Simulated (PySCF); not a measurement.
**C₂H₁₂OSSi₃: NMR shielding calculation**

System: C₂H₁₂OSSi₃.
Method: GIAO OPBE/pcSseg-1 NMR shielding, non-relativistic, IEF-PCM acetonitrile (PySCF 2.14.0).

The geometry comes from this level: GFN1-xTB. Figures and captions count atoms from 1; the log counts them from 0 in places.

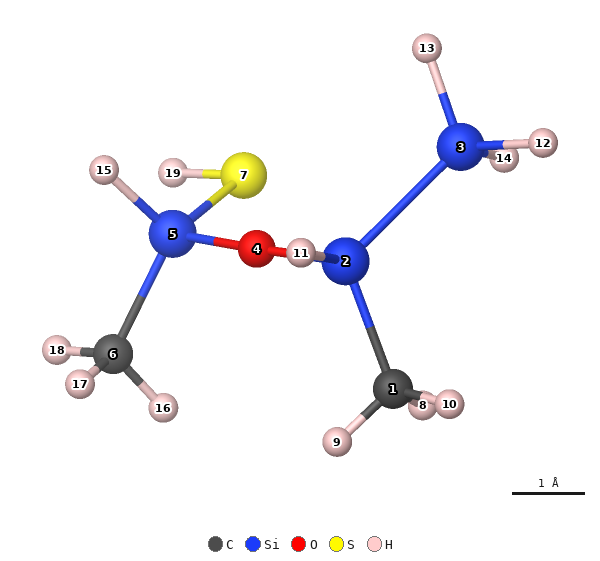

The structure (ball-and-stick view, seen at a tilt; atoms are numbered from 1 in the order of the input). Bond lengths as drawn: C–H 1.10 Å, C–Si 1.92 Å, H–S 1.32 Å, H–Si 1.45 to 1.47 Å, O–Si 1.66 to 1.67 Å, Si–Si 2.34 Å and S–Si 2.09 Å.

## The input
```
{"job": {"xc": "OPBE", "basis": "pcSseg-1", "solvent": "acetonitrile", "kind": "nmr", "pop": false}, "charge": 0, "multiplicity": 1}
C      1.830476    -0.349449    -1.675748
Si     1.382734    -0.693759     0.157946
Si     2.483852     0.730011     1.646007
O     -0.253685    -0.478551     0.350885
Si    -1.873656    -0.163859     0.572396
C     -2.787826    -0.474752    -1.082699
S     -1.941891     1.809339     1.253753
H      1.623188     0.683469    -1.980113
H      1.264344    -0.986204    -2.366158
H      2.888759    -0.522398    -1.900066
H      1.599234    -2.122911     0.377757
H      3.945539     0.636092     1.679461
H      2.110466     0.576959     3.054001
H      2.251350     2.154611     1.392696
H     -2.317205    -1.138121     1.551691
H     -2.418445     0.162783    -1.894586
H     -2.683464    -1.506554    -1.434914
H     -3.864471    -0.284389    -1.017177
H     -3.249103     1.976933     1.307406
```

The first line tells a small driver script what to run in PySCF; the rest is the geometry in Å.

Run on 1 CPU thread, shared host.

Run as:
```bash
OMP_NUM_THREADS=1 python <driver script> task.json out
```

## The program's output
```
coarse grid: 17200 points
cycle   1  E = -1424.9102613332  dE =  2.632e-01  |g| = 9.346e-01  |ddm| = 3.971e+00
cycle   2  E = -1424.3075718645  dE =  6.027e-01  |g| = 1.908e+00  |ddm| = 3.021e+00
cycle   3  E = -1425.0762257427  dE = -7.687e-01  |g| = 3.013e-01  |ddm| = 2.519e+00
cycle   4  E = -1425.0963563283  dE = -2.013e-02  |g| = 8.773e-02  |ddm| = 3.521e-01
cycle   5  E = -1425.0980929429  dE = -1.737e-03  |g| = 2.415e-02  |ddm| = 9.351e-02
cycle   6  E = -1425.0982575056  dE = -1.646e-04  |g| = 6.507e-03  |ddm| = 3.620e-02
cycle   7  E = -1425.0982671708  dE = -9.665e-06  |g| = 1.259e-03  |ddm| = 8.379e-03
final grid: 145616 points
cycle   8  E = -1425.1565669252  dE = -1.130e-04  |g| = 2.758e-02  |ddm| = 6.022e-02
cycle   9  E = -1425.1561789870  dE =  3.879e-04  |g| = 5.228e-02  |ddm| = 6.517e-02
cycle  10  E = -1425.1566934144  dE = -5.144e-04  |g| = 5.660e-03  |ddm| = 4.607e-02
cycle  11  E = -1425.1566991013  dE = -5.687e-06  |g| = 1.725e-03  |ddm| = 7.205e-03
cycle  12  E = -1425.1566998329  dE = -7.316e-07  |g| = 2.848e-04  |ddm| = 2.041e-03
cycle  13  E = -1425.1566998527  dE = -1.985e-08  |g| = 4.937e-05  |ddm| = 2.925e-04
cycle  14  E = -1425.1566998533  dE = -5.739e-10  |g| = 1.086e-05  |ddm| = 6.910e-05
```

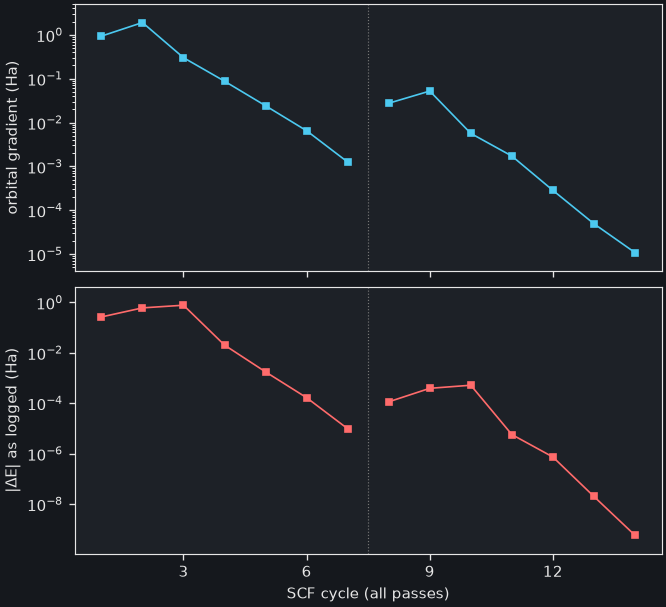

Convergence of the self-consistent field: orbital gradient and size of the energy change against the SCF cycle. The dotted line marks the change from a coarse to the final integration grid. The first 7 cycles use a coarse grid, the final grid takes over at cycle 8, and the field converges after 14 cycles in all.

```
converged SCF energy = -1425.1566998533

GIAO shielding tensors (ppm)
atom      isotropic    diamagn.    paramagn.     s11        s22        s33       span
  0 C      182.227     255.317     -73.090    165.839    187.779    193.064     27.225
  1 Si     362.346     881.480    -519.133    303.914    356.404    426.721    122.806
  2 Si     478.769     881.643    -402.874    467.809    470.676    497.823     30.014
  3 O      286.474     402.382    -115.907    219.413    315.618    324.392    104.978
  4 Si     354.693     881.998    -527.305    312.840    370.055    381.186     68.346
  5 C      178.718     255.222     -76.504    167.627    174.255    194.274     26.647
  6 S      749.148    1060.738    -311.590    653.608    701.081    892.756    239.148
  7 H       30.652      33.007      -2.355     27.325     28.973     35.659      8.334
  8 H       30.491      31.978      -1.487     26.334     28.556     36.582     10.248
  9 H       31.255      28.862       2.393     26.870     28.125     38.771     11.901
 10 H       25.819      29.548      -3.729     22.669     24.293     30.494      7.826
 11 H       28.505      28.867      -0.362     25.029     25.939     34.548      9.518
 12 H       28.353      29.604      -1.251     24.967     26.661     33.431      8.464
 13 H       28.334      30.386      -2.051     25.260     27.123     32.621      7.360
 14 H       25.779      29.396      -3.617     22.950     23.410     30.976      8.027
 15 H       30.849      32.982      -2.133     27.436     29.186     35.925      8.489
 16 H       30.714      31.164      -0.450     26.500     28.400     37.244     10.744
 17 H       31.116      27.976       3.140     26.820     28.609     37.919     11.099
 18 H       30.706      29.272       1.434     22.501     25.798     43.819     21.318
```

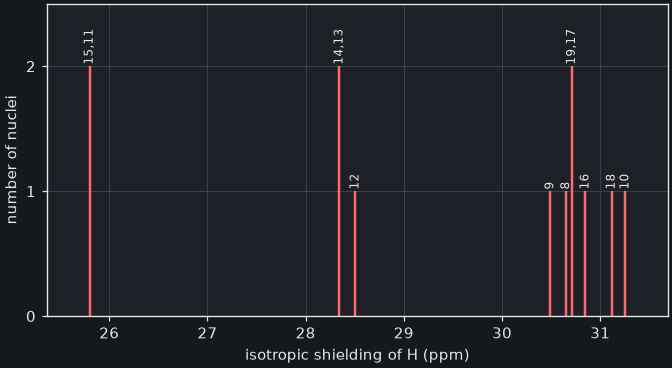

Isotropic shieldings of the hydrogen nuclei in this fixed geometry, labelled by atom number; shielding grows to the right, so chemical shift grows to the left. The least shielded is H15 (25.8 ppm), the most shielded H10 (31.3 ppm).

## Summary

| quantity | value |
| --- | --- |
| outcome | converged |
| total energy | −1425.156700 hartree |
| HOMO | −6.29 eV |
| LUMO | −0.81 eV |
| dipole moment | 2.99 D |
| isotropic shielding, C | 178.7 to 182.2 ppm |
| isotropic shielding, Si | 354.7 to 478.8 ppm |
| isotropic shielding, O | 286.5 ppm |
| isotropic shielding, S | 749.1 ppm |
| isotropic shielding, H | 25.8 to 31.3 ppm |
| wall time | 24 s |
| peak memory | 1.1 GiB |

Hardware: one thread of AMD EPYC 7B13. The machine was shared with other jobs.
